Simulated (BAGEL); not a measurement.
# SiHClF2 (SMILES F[SiH](F)Cl): HF/def2-SVP (DC, density fitting with svp-jkfit)

Aim: the energy difference between two shapes of SiHClF2 at HF/def2-SVP (DC, density fitting with svp-jkfit), from 2 runs. 

Program for the calculation: BAGEL 1.2.2.

## (1) The system as given

The species is SiHClF2 (5 atoms), meant as a singlet with charge 0. SMILES: `F[SiH](F)Cl`. The shape is that of a PBE0-D4/def2-TZVP optimisation.

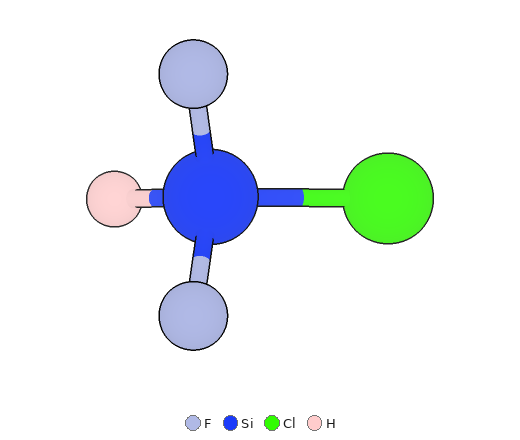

Viewed from a chosen angle; fluorine light blue, silicon blue, chlorine green, hydrogen pink.

## (2) Energy and forces at HF/def2-SVP (DC, density fitting with svp-jkfit)

job.json

```json
{ "bagel" : [

{
  "title" : "molecule",
  "basis" : "svp",
  "df_basis" : "svp-jkfit",
  "angstrom" : true,
  "geometry" : [
    { "atom" : "F", "xyz" : [   -0.339600,   -0.621400,    1.420100 ] },
    { "atom" : "Si", "xyz" : [    0.095900,   -0.000200,    0.037800 ] },
    { "atom" : "F", "xyz" : [   -0.033500,    1.566800,    0.156500 ] },
    { "atom" : "Cl", "xyz" : [   -1.157500,   -0.656000,   -1.401500 ] },
    { "atom" : "H", "xyz" : [    1.484600,   -0.363000,   -0.254200 ] }
  ]
},
{ "title" : "hf" },
{
  "title" : "force",
  "method" : [
    { "title" : "dhf", "gaunt" : false, "breit" : false }
  ]
}

]}
```

The run is started by

```
BAGEL_NUM_THREADS=1 BAGEL job.json > job.out
```

Output:

```text
* using 1 threads per process

  ===============================================================
  ===============================================================

  *** Geometry ***

  { "atom" : "F", "xyz" : [     -0.641751,     -1.174276,      2.683600 ] },
  { "atom" : "Si", "xyz" : [      0.181225,     -0.000378,      0.071432 ] },
  { "atom" : "F", "xyz" : [     -0.063306,      2.960823,      0.295742 ] },
  { "atom" : "Cl", "xyz" : [     -2.187358,     -1.239660,     -2.648451 ] },
  { "atom" : "H", "xyz" : [      2.805487,     -0.685971,     -0.480368 ] },

  Number of auxiliary basis functions:      428

  Since a DF basis is specified, we compute 2- and 3-index integrals:
    o Being stored without compression. Storage requirement is 0.016 GB

  Number of basis functions:       69
  Number of electrons      :       50

    * METHOD: MOLECULE                             0.15

  *** RHF ***

  === Nuclear Repulsion ===
   230.9265161393

      * DIIS with orbital gradients will be used.

  === RHF iteration (svp) ===
      0       -947.46640104          0.02310153           0.06
      1       -947.59682283          0.01467539           0.06
      2       -947.66967285          0.00086202           0.06
      3       -947.67018058          0.00022954           0.06
      4       -947.67021137          0.00004453           0.06
      5       -947.67021313          0.00001038           0.06
      6       -947.67021324          0.00000220           0.06
      7       -947.67021325          0.00000048           0.06
      8       -947.67021325          0.00000018           0.06
      9       -947.67021325          0.00000005           0.06
     10       -947.67021325          0.00000001           0.06
     11       -947.67021325          0.00000000           0.06
    * SCF iteration converged.

    * Permanent dipole moment:
           (   -0.477470,     0.209326,     0.246730) a.u.

    * METHOD: HF                                   0.80

  The gradients will be computed analytically.
  *** Geometry (Relativistic) ***

  *** Dirac HF ***

  === Nuclear Repulsion ===
   230.9265161393

      * DIIS with orbital gradients will be used.

  === Dirac RHF iteration (svp, RKB) ===
      0       -949.87419543          0.00033888           5.13
imaginary part of energy is nonzero!! Perhaps Fock is not Hermite for some reasons 2.935523732e-12
      1       -949.87418130          0.00001326           5.28
imaginary part of energy is nonzero!! Perhaps Fock is not Hermite for some reasons 1.787965392e-12
      2       -949.87418409          0.00000722           5.15
      3       -949.87418480          0.00000172           5.13
      4       -949.87418491          0.00000043           5.17
imaginary part of energy is nonzero!! Perhaps Fock is not Hermite for some reasons 4.156409592e-12
      5       -949.87418492          0.00000011           5.10
imaginary part of energy is nonzero!! Perhaps Fock is not Hermite for some reasons -2.038444934e-12
      6       -949.87418492          0.00000003           5.14
imaginary part of energy is nonzero!! Perhaps Fock is not Hermite for some reasons 1.791651029e-12
      7       -949.87418492          0.00000001           5.10
    * SCF iteration converged.

    * Permanent dipole moment: Dirac Hartree-Fock
           (   -0.477236,     0.210150,     0.248214) a.u.

  * Nuclear energy gradient

    o Atom   0
        x          0.0027024238
        y          0.0027540830
        z         -0.0074746089
    o Atom   1
        x         -0.0124528177
        y          0.0055146886
        z          0.0065509225
    o Atom   2
        x          0.0011652021
        y         -0.0082527344
        z         -0.0011182604
    o Atom   3
        x          0.0035841900
        y          0.0014624683
        z          0.0033990796
    o Atom   4
        x          0.0050010018
        y         -0.0014785056
        z         -0.0013571328
  * Gradient computed with                              8.38

    * METHOD: FORCE                               56.03

  ===============================================================
```

Run time: 57 s. Hardware: 1 thread of Arm Neoverse V2, shared host; peak memory 1.6 GiB.

## (3) The distorted shape

input.json

```json
{ "bagel": [

{
  "title": "molecule",
  "basis": "svp",
  "df_basis": "svp-jkfit",
  "angstrom": true,
  "geometry": [
    { "atom": "F", "xyz": [      -0.338634,      -0.614046,       1.449927 ] },
    { "atom": "Si", "xyz": [       0.069719,      -0.032263,       0.069761 ] },
    { "atom": "F", "xyz": [      -0.050542,       1.549262,       0.151380 ] },
    { "atom": "Cl", "xyz": [      -1.156566,      -0.662343,      -1.357224 ] },
    { "atom": "H", "xyz": [       1.452036,      -0.363874,      -0.268713 ] }
  ]
},

{ "title": "hf" },

{
  "title": "force",
  "method": [
    { "title": "dhf", "gaunt": false, "breit": false }
  ]
}

]}
```

The run is started by

```
BAGEL_NUM_THREADS=1 BAGEL input.json > input.out
```

Output:

```text
* using 1 threads per process

  ===============================================================
  ===============================================================

  *** Geometry ***

  { "atom" : "F", "xyz" : [     -0.639926,     -1.160379,      2.739965 ] },
  { "atom" : "Si", "xyz" : [      0.131750,     -0.060968,      0.131829 ] },
  { "atom" : "F", "xyz" : [     -0.095511,      2.927681,      0.286067 ] },
  { "atom" : "Cl", "xyz" : [     -2.185593,     -1.251647,     -2.564782 ] },
  { "atom" : "H", "xyz" : [      2.743950,     -0.687622,     -0.507794 ] },

  Number of auxiliary basis functions:      428

  Since a DF basis is specified, we compute 2- and 3-index integrals:
    o Being stored without compression. Storage requirement is 0.016 GB

  Number of basis functions:       69
  Number of electrons      :       50

    * METHOD: MOLECULE                             0.15

  *** RHF ***

  === Nuclear Repulsion ===
   232.9952989892

      * DIIS with orbital gradients will be used.

  === RHF iteration (svp) ===
      0       -947.46737977          0.02294914           0.06
      1       -947.59629464          0.01453509           0.06
      2       -947.66763549          0.00085038           0.06
      3       -947.66812782          0.00022292           0.06
      4       -947.66815628          0.00004426           0.06
      5       -947.66815789          0.00001219           0.06
      6       -947.66815800          0.00000584           0.06
      7       -947.66815802          0.00000106           0.06
      8       -947.66815802          0.00000022           0.06
      9       -947.66815802          0.00000007           0.06
     10       -947.66815802          0.00000002           0.06
     11       -947.66815802          0.00000001           0.06
    * SCF iteration converged.

    * Permanent dipole moment:
           (   -0.397721,     0.315530,     0.202542) a.u.

    * METHOD: HF                                   0.80

  The gradients will be computed analytically.
  *** Geometry (Relativistic) ***

  *** Dirac HF ***

  === Nuclear Repulsion ===
   232.9952989892

      * DIIS with orbital gradients will be used.

  === Dirac RHF iteration (svp, RKB) ===
      0       -949.87220943          0.00033887           5.15
imaginary part of energy is nonzero!! Perhaps Fock is not Hermite for some reasons 1.410334924e-11
      1       -949.87219506          0.00001308           5.30
imaginary part of energy is nonzero!! Perhaps Fock is not Hermite for some reasons -2.482755971e-12
      2       -949.87219775          0.00000710           5.13
imaginary part of energy is nonzero!! Perhaps Fock is not Hermite for some reasons 3.607598812e-12
      3       -949.87219843          0.00000167           5.07
imaginary part of energy is nonzero!! Perhaps Fock is not Hermite for some reasons -1.454056038e-11
      4       -949.87219854          0.00000041           5.09
      5       -949.87219854          0.00000011           5.09
      6       -949.87219854          0.00000002           5.22
imaginary part of energy is nonzero!! Perhaps Fock is not Hermite for some reasons -1.949746571e-12
      7       -949.87219854          0.00000001           5.14
    * SCF iteration converged.

    * Permanent dipole moment: Dirac Hartree-Fock
           (   -0.397676,     0.316037,     0.204190) a.u.

  * Nuclear energy gradient

    o Atom   0
        x          0.0078610208
        y          0.0111458004
        z         -0.0252045603
    o Atom   1
        x         -0.0274601369
        y         -0.0193660730
        z          0.0180149321
    o Atom   2
        x          0.0010974354
        y         -0.0016076147
        z         -0.0029586756
    o Atom   3
        x          0.0155830127
        y          0.0087600074
        z          0.0141692318
    o Atom   4
        x          0.0029186681
        y          0.0010678799
        z         -0.0040209278
  * Gradient computed with                              8.35

    * METHOD: FORCE                               56.04

  ===============================================================
```

It took 57 s on 1 thread of Arm Neoverse V2, shared host; peak memory 1.6 GiB.

## (4) Outcome

At HF/def2-SVP (DC, density fitting with svp-jkfit):

| quantity | value |
| --- | --- |
| first shape: total energy | -949.87418 Eh |
| first shape: dipole moment | 1.47 D |
| first shape: largest force on an atom | 0.777 eV/Å |
| distorted shape: total energy | -949.87220 Eh |
| distorted shape: dipole moment | 1.39 D |
| distorted shape: largest force on an atom | 1.961 eV/Å |
| energy change with the atoms displaced | 0.054 eV |

What this shows: With the atoms displaced the energy rises by 0.05 eV (5.2 kJ/mol). The first shape isn't relaxed at this level, so the change isn't measured from a minimum. The largest force (first shape) is 0.78 eV/Å: the shape isn't a stationary point for this species at this level.
